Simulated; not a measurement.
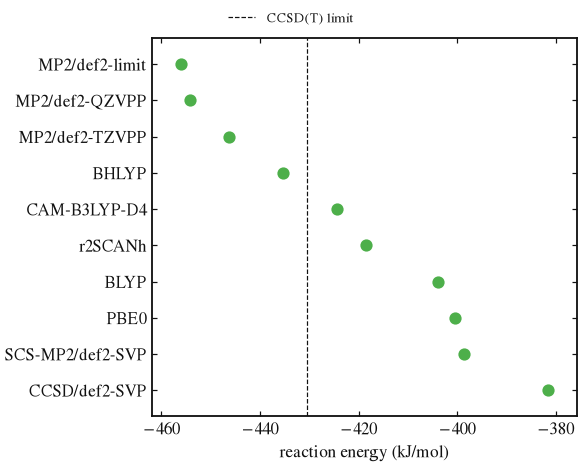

Electronic reaction energy of SiSbH₅O ([OH][SbH][SiH3]) + H₂O₂ (OO) → SiH₄O (O[SiH3]) + SbH₃O₂ ([OH][SbH][OH]) (SMILES in brackets) at several levels (functionals in def2-TZVPP unless a basis is named), isolated molecules at PBE0-D4 triple-zeta geometries, minima by their frequencies, no zero-point or thermal terms. The line is frozen-core CCSD(T) at the basis limit (MP2 extrapolated from triple and quadruple zeta, plus CCSD(T) less MP2 in a smaller set). No dispersion term is added to BHLYP, r2SCANh, BLYP and PBE0. The distance of MP2/def2-QZVPP, MP2/def2-TZVPP, SCS-MP2/def2-SVP and CCSD/def2-SVP to the limit includes basis error. Core potentials past Kr. The limit lies 9.7 kJ/mol from CCSD(T)/def2-TZVPP, so the line itself is uncertain by a part of that.

Question: What range do the values span, the line included?

Answer: From −456.0 kJ/mol (MP2/def2-limit) to −381.7 kJ/mol (CCSD/def2-SVP).

Question: Give the values.

Answer:
```csv
level,kJ/mol,less CCSD(T) limit
MP2/def2-limit,−456.0,−25.6
MP2/def2-QZVPP,−454.3,−23.8
MP2/def2-TZVPP,−446.3,−15.9
BHLYP,−435.3,−4.9
CAM-B3LYP-D4,−424.4,6.0
r2SCANh,−418.5,11.9
BLYP,−403.9,26.6
PBE0,−400.5,30.0
SCS-MP2/def2-SVP,−398.5,31.9
CCSD/def2-SVP,−381.7,48.8
CCSD(T) limit,−430.4,0.0
```

Caveats: outer-core shells are correlated without core-valence functions, which makes the correlated values less sure; spin-orbit coupling is left out, and with Sb it can shift these values.
